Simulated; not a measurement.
OZn$_{2}$

```json
{"atom": "Zn", "x (Å)": "-1.7969", "y (Å)": "-0.2126", "z (Å)": "-0.0077"}
{"atom": "Zn", "x (Å)": "1.7968", "y (Å)": "0.2128", "z (Å)": "0.0077"}
{"atom": "O", "x (Å)": "0.0000", "y (Å)": "-0.0002", "z (Å)": "0.0000"}
```

Geometry: PBE-D4/def2-TZVP.

Computed with RKS PBE0-D4/def2-TZVP.

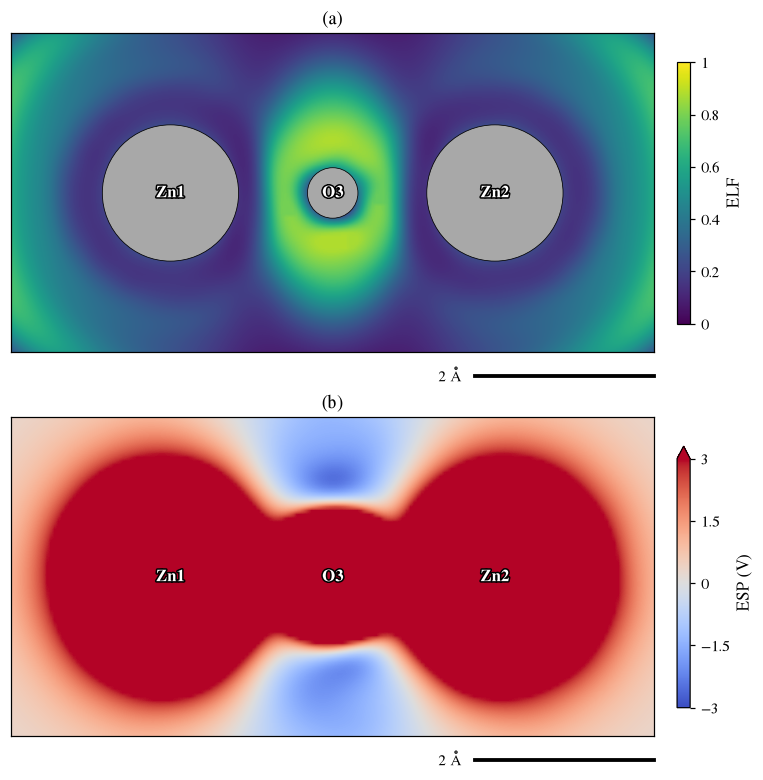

Figure 1. (a) electron localisation function; (b) electrostatic potential on a plane that holds the molecular axis. Grey discs cover the atomic cores in the ELF map.

Q: What do the fields say about this system?

A:
- Atoms in the plane: Zn and O.
- Zn–O (1.81 Å): the ELF peaks at about 0.75 in the valence shell of O, 0.6 Å from its nucleus, and is about 0.15 at the midpoint.
- The ELF also peaks beside O3, away from the bonds: lone-pair regions.
- In this plane, outside the dense part of the molecule, the potential is most negative (−2.3 V) near O3.

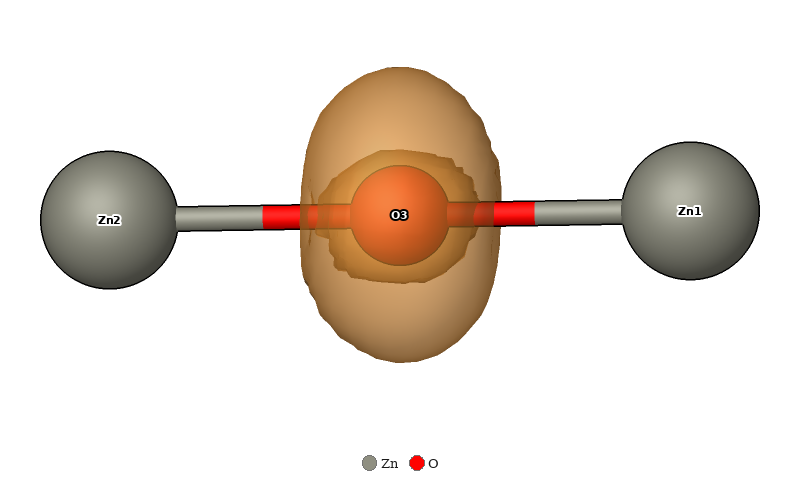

Figure 2. Isosurface of the ELF at 0.75 (orange), seen from one side. Core shells and regions of very low density are left out.

Q: Identify the bonds, lone pairs and shells in this picture.

A: The ELF exceeds this value in one region wrapped around O (its valence shell).

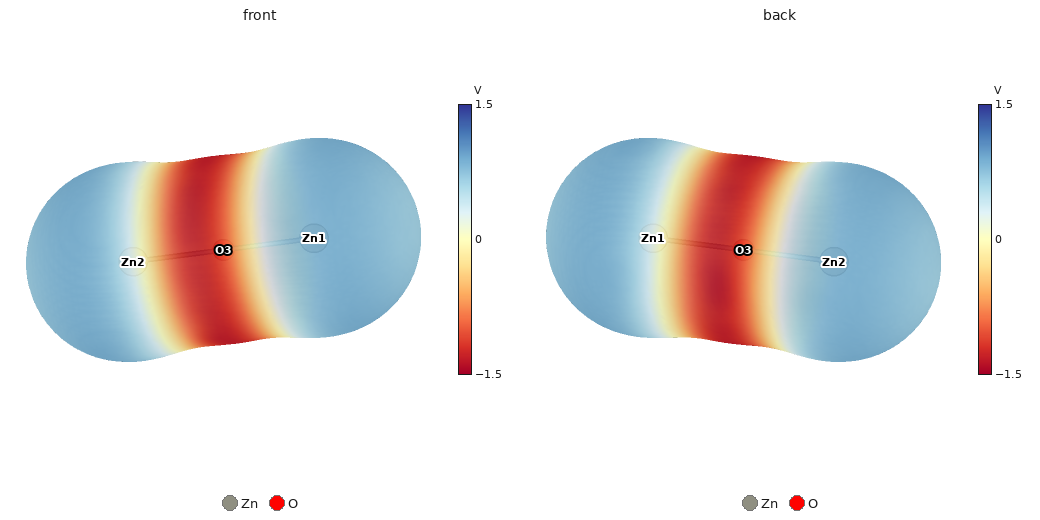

Figure 3. The electrostatic potential painted on the density surface at 0.002 e/bohr³, seen from the front and from behind; the colour scale runs from red (negative) to blue (positive).

Q: Describe the electrostatic potential map.

A: The most negative region (about −1.4 V) lies over O3, the most positive (about +0.9 V) over Zn1 and Zn2. O3 is a likely acceptor of a hydrogen bond.

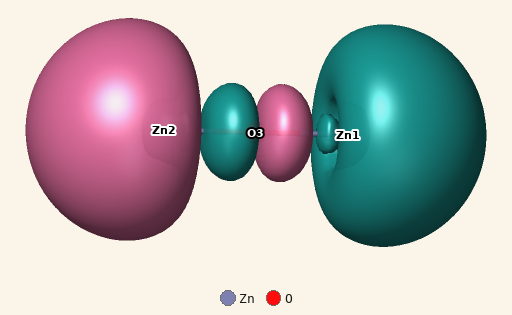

Figure 4. The LUMO at ±0.05 Å⁻³ᐟ² (teal and pink are the two phases), seen from one side.

Q: Where does this orbital lie, and at what energy?

A: It lies mainly on Zn1 (about 45 %), Zn2 (about 45 %) and O3 (about 15 %); it is of σ type; it is ungerade (odd under inversion). Its energy is −3.53 eV.

Run time: the PBE0-D4/def2-TZVP single point behind this (3 atoms in its input) took 2.1 s of wall time on 4 threads of Arm Neoverse V1. Launch command: `dft run in.yaml --threads 4 --pin off --events-out ev --progress --plain --max-ram 3916MiB`. The host was shared, and the program was a development build.
